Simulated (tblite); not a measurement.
**Geometry relaxation, with input and output: C$_{7}$H$_{13}$NSi (part 1 of 3)**

C$_{7}$H$_{13}$NSi, computed with GFN2-xTB geometry optimisation, gas phase (tblite 0.8.0).

It belongs to a series of runs on one base structure; here: H on C replaced by CH2NH2.

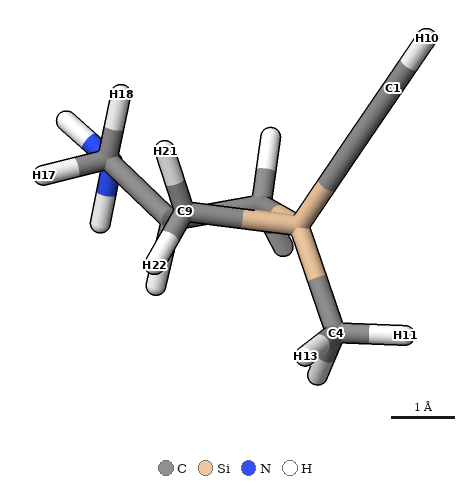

The structure as given in the input (stick view, seen at a tilt; atoms are numbered from 1 in the order of the input). Bond lengths as drawn: C–C 1.18 to 1.52 Å, C–H 1.09 to 1.12 Å, C–N 1.48 Å, C–Si 1.81 to 1.86 Å and H–N 1.05 to 1.06 Å.

## Summary

| quantity | value |
| --- | --- |
| outcome | converged |
| total energy | −711.3622 eV |
| hardware | 1 CPU thread, shared host |
| wall time | 6.2 s |
| peak memory | 0.18 GiB |

## Input
```
{"job": {"kind": "relax", "xc": "GFN2-xTB", "basis": "xTB"}, "charge": 0, "multiplicity": 1}
C     -3.132800     2.237600     0.567800
C     -2.441400     1.288300     0.419800
Si    -1.386000    -0.168800     0.200800
C     -2.237300    -1.801500     0.199700
C      0.285100    -0.104500     0.992700
C      0.984300    -0.305600    -0.342500
C      2.173600     0.578100    -0.617400
N      3.149000     0.304900     0.457600
C     -0.189100     0.075300    -1.199100
H     -3.775500     3.105900     0.688300
H     -3.111200    -1.816600     0.894300
H     -1.524700    -2.607100     0.503100
H     -2.577200    -2.033900    -0.811700
H      0.509100    -0.889600     1.710900
H      0.483400     0.921600     1.389000
H      1.270400    -1.384300    -0.395000
H      2.637300     0.370300    -1.594200
H      1.903500     1.661700    -0.586500
H      3.426900    -0.720700     0.466400
H      3.984600     0.898000     0.237200
H     -0.125100     1.097500    -1.589200
H     -0.317200    -0.687300    -1.993600
```

The first line tells a small driver script what to run in tblite; the rest is the geometry in Å.

Run as:
```bash
OMP_NUM_THREADS=1 python <driver script> task.json out
```

## What the program printed
```
step      E/eV     max force
  0    -710.66647    3.331
  1    -710.84181    5.774
  2    -710.99487    2.227
  3    -711.10398    0.744
  4    -711.16605    0.493
  5    -711.24192    0.693
  6    -711.26059    0.422
  7    -711.27451    0.213
  8    -711.28030    0.195
  9    -711.28416    0.124
 10    -711.28593    0.110
 11    -711.28773    0.108
 12    -711.28986    0.136
 13    -711.29193    0.125
 14    -711.29323    0.074
 15    -711.29396    0.063
 16    -711.29465    0.088
 17    -711.29562    0.099
 18    -711.29690    0.116
 19    -711.29837    0.114
 20    -711.29987    0.087
 21    -711.30134    0.089
 22    -711.30286    0.105
 23    -711.30443    0.105
 24    -711.30593    0.080
 25    -711.30733    0.089
 26    -711.30871    0.133
 27    -711.31016    0.131
 28    -711.31163    0.080
 29    -711.31299    0.074
 30    -711.31410    0.071
 31    -711.31499    0.082
 32    -711.31577    0.061
 33    -711.31643    0.056
 34    -711.31688    0.043
 35    -711.31717    0.041
 36    -711.31740    0.034
 37    -711.31762    0.036
 38    -711.31783    0.036
 39    -711.31807    0.037
 40    -711.31837    0.041
 41    -711.31878    0.052
 42    -711.31926    0.052
 43    -711.31971    0.052
 44    -711.32012    0.053
 45    -711.32059    0.057
 46    -711.32122    0.065
 47    -711.32195    0.064
 48    -711.32265    0.060
 49    -711.32326    0.052
 50    -711.32389    0.057
 51    -711.32458    0.075
 52    -711.32515    0.057
 53    -711.32546    0.029
 54    -711.32567    0.044
 55    -711.32587    0.057
 56    -711.32617    0.059
 57    -711.32658    0.038
 58    -711.32680    0.027
 59    -711.32695    0.029
 60    -711.32716    0.034
 61    -711.32744    0.047
 62    -711.32777    0.049
 63    -711.32807    0.039
 64    -711.32836    0.037
 65    -711.32867    0.041
 66    -711.32900    0.036
 67    -711.32932    0.038
 68    -711.32960    0.037
 69    -711.32985    0.033
 70    -711.33009    0.037
 71    -711.33031    0.038
 72    -711.33048    0.064
 73    -711.33070    0.043
 74    -711.33091    0.034
 75    -711.33114    0.033
 76    -711.33128    0.032
 77    -711.33154    0.035
 78    -711.33180    0.040
 79    -711.33206    0.036
 80    -711.33226    0.028
 81    -711.33243    0.025
 82    -711.33261    0.033
 83    -711.33283    0.046
 84    -711.33306    0.046
 85    -711.33328    0.032
 86    -711.33351    0.032
 87    -711.33378    0.041
 88    -711.33406    0.064
 89    -711.33410    0.075
 90    -711.33449    0.048
 91    -711.33465    0.025
 92    -711.33490    0.035
 93    -711.33507    0.038
 94    -711.33528    0.044
 95    -711.33547    0.031
 96    -711.33568    0.029
 97    -711.33588    0.040
 98    -711.33609    0.041
 99    -711.33624    0.028
100    -711.33636    0.022
101    -711.33647    0.022
102    -711.33657    0.024
103    -711.33663    0.018
104    -711.33666    0.012
105    -711.33668    0.030
106    -711.33670    0.032
107    -711.33673    0.012
108    -711.33677    0.016
109    -711.33680    0.015
110    -711.33685    0.018
111    -711.33690    0.015
112    -711.33697    0.018
113    -711.33705    0.020
114    -711.33714    0.022
115    -711.33723    0.023
116    -711.33733    0.021
117    -711.33746    0.030
118    -711.33763    0.032
119    -711.33779    0.026
120    -711.33788    0.018
121    -711.33794    0.016
122    -711.33798    0.022
123    -711.33801    0.015
124    -711.33805    0.012
125    -711.33809    0.013
126    -711.33816    0.017
127    -711.33822    0.021
128    -711.33828    0.019
129    -711.33833    0.017
130    -711.33838    0.017
131    -711.33844    0.022
132    -711.33855    0.029
133    -711.33872    0.034
134    -711.33897    0.053
135    -711.33926    0.062
136    -711.33959    0.056
137    -711.33998    0.049
138    -711.34042    0.055
139    -711.34089    0.061
140    -711.34139    0.066
141    -711.34183    0.051
142    -711.34204    0.081
143    -711.34259    0.043
144    -711.34297    0.053
145    -711.34330    0.045
146    -711.34360    0.047
147    -711.34387    0.051
148    -711.34410    0.031
149    -711.34439    0.050
150    -711.34471    0.058
151    -711.34497    0.048
152    -711.34521    0.056
153    -711.34555    0.047
154    -711.34593    0.044
155    -711.34638    0.060
156    -711.34694    0.052
157    -711.34760    0.068
158    -711.34830    0.061
159    -711.34728    0.169
160    -711.34960    0.061
161    -711.35026    0.056
162    -711.35198    0.101
163    -711.35282    0.095
164    -711.35420    0.070
165    -711.35486    0.081
166    -711.35542    0.055
167    -711.35552    0.066
168    -711.35600    0.034
169    -711.35613    0.031
170    -711.35629    0.022
171    -711.35645    0.023
172    -711.35652    0.035
173    -711.35659    0.035
174    -711.35668    0.028
175    -711.35687    0.026
176    -711.35703    0.025
177    -711.35717    0.029
178    -711.35734    0.033
179    -711.35759    0.051
180    -711.35793    0.063
181    -711.35837    0.049
182    -711.35886    0.047
183    -711.35934    0.044
184    -711.35981    0.068
185    -711.36034    0.089
186    -711.36067    0.076
187    -711.36117    0.039
188    -711.36147    0.044
189    -711.36176    0.042
190    -711.36189    0.035
191    -711.36204    0.015
192    -711.36210    0.014
193    -711.36214    0.013
194    -711.36216    0.010
```

## Trajectory as extended XYZ (Å, eV, eV/Å), 22 of the 195 frames kept, from step=0 to step=194
```
22
Properties=species:S:1:pos:R:3:forces:R:3 step=0 energy=-710.66647
C    -3.1328    2.2376    0.5678   -1.9890   2.6450   0.3830
C    -2.4414    1.2883    0.4198    0.4870  -0.9200  -0.0190
Si   -1.3860   -0.1688    0.2008   -0.4830   0.4790   0.0850
C    -2.2373   -1.8015    0.1997   -0.6790  -1.6030   0.5310
C     0.2851   -0.1045    0.9927    0.9890   0.7030   1.6960
C     0.9843   -0.3056   -0.3425    0.2750  -0.1520   0.1220
C     2.1736    0.5781   -0.6174    0.8890  -0.1840   0.8950
N     3.1490    0.3049    0.4576    1.1360   0.0450  -0.4640
C    -0.1891    0.0753   -1.1991   -0.4260  -0.9320  -2.3700
H    -3.7755    3.1059    0.6883    0.7000  -0.8890  -0.1200
H    -3.1112   -1.8166    0.8943    0.7260  -0.1310  -0.6410
H    -1.5247   -2.6071    0.5031   -0.6970   0.5460  -0.1830
H    -2.5772   -2.0339   -0.8117   -0.1400  -0.0910   0.2820
H     0.5091   -0.8896    1.7109    0.2850   0.4220   0.3550
H     0.4834    0.9216    1.3890    0.1410  -1.0110   0.0410
H     1.2704   -1.3843   -0.3950   -0.1270   0.7340  -0.4070
H     2.6373    0.3703   -1.5942   -0.3480  -0.0060  -0.2020
H     1.9035    1.6617   -0.5865    0.1350  -0.7460   0.1420
H     3.4269   -0.7207    0.4664   -0.3250   1.6820  -0.2210
H     3.9846    0.8980    0.2372   -0.6410  -0.9670   0.5050
H    -0.1251    1.0975   -1.5892    0.0590  -0.5180  -0.1660
H    -0.3172   -0.6873   -1.9936    0.0330   0.8930  -0.2430
22
Properties=species:S:1:pos:R:3:forces:R:3 step=9 energy=-711.28416
C    -3.1888    2.2952    0.5766   -0.0870   0.0790   0.0210
C    -2.5069    1.3149    0.4477    0.0210  -0.1220  -0.0060
Si   -1.4025   -0.1489    0.1947   -0.0470  -0.0100  -0.0060
C    -2.2649   -1.8407    0.2036   -0.0420   0.0190  -0.0080
C     0.3092   -0.0911    1.0379   -0.0050  -0.0250  -0.1040
C     0.9825   -0.3016   -0.3403    0.0360   0.0560  -0.0040
C     2.2068    0.5677   -0.5864    0.0430  -0.0240   0.0210
N     3.1954    0.3342    0.4564   -0.0230  -0.0120  -0.0310
C    -0.2012    0.0189   -1.2774    0.0600   0.0610   0.0850
H    -3.7956    3.1465    0.6953   -0.0050   0.0130   0.0090
H    -3.1102   -1.8602    0.8798   -0.0500  -0.0100   0.0420
H    -1.5730   -2.6217    0.5050   -0.0220  -0.0050  -0.0060
H    -2.6251   -2.0797   -0.7928   -0.0540  -0.0320   0.0350
H     0.5750   -0.8342    1.7849   -0.0070  -0.0350  -0.0500
H     0.5553    0.8798    1.4576    0.0580   0.0410  -0.0610
H     1.2679   -1.3523   -0.4517    0.0090   0.0260   0.0210
H     2.5883    0.3550   -1.6048   -0.0120   0.0620   0.0500
H     1.9205    1.6253   -0.5470    0.0290  -0.0610   0.0200
H     3.4435   -0.6497    0.4655    0.0560  -0.0050   0.0340
H     4.0405    0.8674    0.2836   -0.0100   0.0150  -0.0240
H    -0.1253    1.0348   -1.6558    0.0030   0.0420  -0.0290
H    -0.3018   -0.6403   -2.1340    0.0500  -0.0730  -0.0090
22
Properties=species:S:1:pos:R:3:forces:R:3 step=18 energy=-711.29690
C    -3.2058    2.2862    0.5831   -0.0250   0.0280   0.0030
C    -2.5353    1.2977    0.4479    0.0480  -0.0490  -0.0270
Si   -1.4106   -0.1504    0.1794   -0.0090  -0.0350   0.0030
C    -2.2915   -1.8383    0.2106   -0.0170   0.0070   0.0030
C     0.3070   -0.0877    1.0231    0.0220  -0.0290  -0.0790
C     0.9894   -0.2970   -0.3471    0.0650   0.0210  -0.0030
C     2.2208    0.5686   -0.5791    0.0060   0.0080   0.0230
N     3.2129    0.3326    0.4620   -0.0140  -0.0160  -0.0750
C    -0.1926    0.0216   -1.2858    0.0800   0.0000   0.0340
H    -3.7996    3.1466    0.7047   -0.0170  -0.0180   0.0160
H    -3.1261   -1.8570    0.9022   -0.0070   0.0540   0.0420
H    -1.5990   -2.6208    0.5071   -0.0070  -0.0100  -0.0130
H    -2.6764   -2.0927   -0.7731   -0.0110   0.0180   0.0140
H     0.5707   -0.8408    1.7612   -0.0150   0.0360   0.0140
H     0.5721    0.8843    1.4312   -0.0380  -0.0220   0.0300
H     1.2759   -1.3472   -0.4577    0.0040   0.0050   0.0040
H     2.6032    0.3764   -1.6027   -0.0300   0.0370   0.1060
H     1.9375    1.6255   -0.5169    0.0050  -0.0290  -0.0320
H     3.4773   -0.6475    0.4751    0.0010  -0.0010  -0.0090
H     4.0504    0.8750    0.2785   -0.0070   0.0040   0.0150
H    -0.1179    1.0359   -1.6713   -0.0110   0.0030  -0.0230
H    -0.2729   -0.6517   -2.1340   -0.0230  -0.0120  -0.0470
22
Properties=species:S:1:pos:R:3:forces:R:3 step=28 energy=-711.31163
C    -3.2189    2.2364    0.5865    0.0120  -0.0170  -0.0070
C    -2.5304    1.2686    0.4000    0.0000   0.0510  -0.0070
Si   -1.4011   -0.1718    0.1236    0.0430  -0.0270   0.0380
C    -2.3445   -1.8176    0.2365   -0.0150  -0.0250  -0.0130
C     0.2989   -0.1008    0.9966    0.0610   0.0110  -0.0300
C     1.0185   -0.2945   -0.3584    0.0240   0.0170  -0.0060
C     2.2456    0.5883   -0.5589   -0.0440   0.0010  -0.0180
N     3.2458    0.3262    0.4695   -0.0270   0.0110  -0.0750
C    -0.1557    0.0082   -1.3195    0.0580  -0.0420  -0.0040
H    -3.8257    3.0800    0.7480   -0.0350   0.0120   0.0060
H    -3.1278   -1.7637    0.9856    0.0130  -0.0060   0.0000
H    -1.6800   -2.6341    0.5022    0.0070   0.0030   0.0170
H    -2.8088   -2.0716   -0.7107   -0.0490   0.0230  -0.0190
H     0.5547   -0.8438    1.7485   -0.0020   0.0250  -0.0410
H     0.5268    0.8777    1.4145    0.0190  -0.0380   0.0000
H     1.3292   -1.3398   -0.4670   -0.0550   0.0440   0.0100
H     2.6330    0.4355   -1.5855   -0.0410  -0.0080   0.0470
H     1.9515    1.6401   -0.4714    0.0180  -0.0180   0.0260
H     3.5299   -0.6490    0.4423   -0.0360   0.0250  -0.0160
H     4.0733    0.8891    0.2987   -0.0260  -0.0040   0.0330
H    -0.0985    1.0227   -1.7125    0.0310  -0.0380   0.0330
H    -0.2265   -0.6666   -2.1704    0.0430   0.0000   0.0240
22
Properties=species:S:1:pos:R:3:forces:R:3 step=37 energy=-711.31762
C    -3.2234    2.2152    0.5846    0.0090  -0.0180  -0.0070
C    -2.5085    1.2721    0.3718   -0.0230   0.0180   0.0100
Si   -1.3912   -0.1814    0.1044    0.0320  -0.0020   0.0160
C    -2.3695   -1.8064    0.2447   -0.0060   0.0020   0.0050
C     0.3036   -0.1028    0.9881    0.0260  -0.0040   0.0070
C     1.0313   -0.2932   -0.3596   -0.0040  -0.0050  -0.0060
C     2.2470    0.6012   -0.5556   -0.0220  -0.0060  -0.0070
N     3.2464    0.3234    0.4649   -0.0010   0.0030  -0.0090
C    -0.1332   -0.0082   -1.3308    0.0040  -0.0150  -0.0130
H    -3.8500    3.0407    0.7659   -0.0090   0.0110  -0.0090
H    -3.1210   -1.7266    1.0235    0.0030  -0.0060   0.0050
H    -1.7204   -2.6409    0.4925    0.0050   0.0090  -0.0190
H    -2.8813   -2.0463   -0.6819   -0.0070   0.0210  -0.0080
H     0.5606   -0.8495    1.7343   -0.0150   0.0040   0.0060
H     0.5279    0.8726    1.4144    0.0060  -0.0260  -0.0060
H     1.3465   -1.3364   -0.4627    0.0090   0.0210   0.0120
H     2.6246    0.4626   -1.5862    0.0120   0.0100   0.0080
H     1.9518    1.6502   -0.4478   -0.0140  -0.0090   0.0040
H     3.5333   -0.6491    0.4127    0.0160   0.0120  -0.0020
H     4.0689    0.8998    0.3226   -0.0030  -0.0100   0.0040
H    -0.0758    1.0073   -1.7197   -0.0060  -0.0220  -0.0100
H    -0.1779   -0.6849   -2.1816   -0.0120   0.0110   0.0180
```

Hardware: one thread of Intel Xeon at 2.5 GHz. The machine was shared with other jobs.
